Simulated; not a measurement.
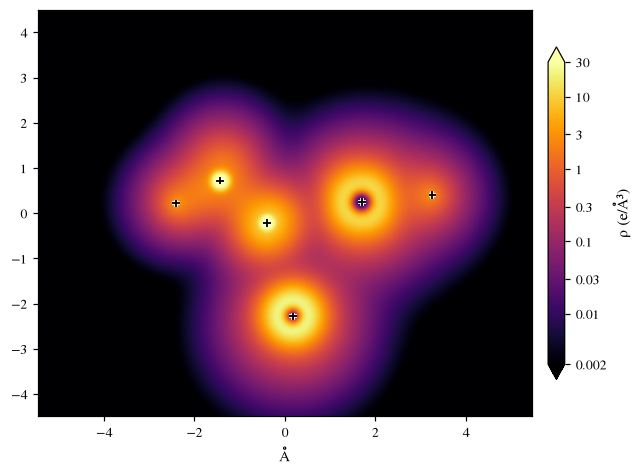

The electron density on a plane through atoms (crosses mark nuclei in the plane).

Method: isolated molecule in a Gaussian basis; Kohn-Sham density functional theory, functional PBE0.

Candidates:
A. CH7Si2 (charge −1)
B. C3H5FO2Si
C. CH4AuInO

Which candidate gave the map?

Answer. Candidate C: CH4AuInO on the plane of atoms C1, O4 and In3, which holds C, Au, In, O and H. C–O (1.40 Å): the density is about 2.1 e/Å³ at the midpoint, with its minimum of 1.8 e/Å³ about 0.5 Å from C. In–O (2.15 Å): ρ at the midpoint is about 0.5 e/Å³.

Time and hardware: 3 timed runs behind this (inputs of 8 to 12 atoms) took 4.5 to 9 s of wall time each, on 2 threads of Intel Xeon or Intel Xeon at 2.7 GHz. The hosts were shared, so the times are rough. The program was a development build.
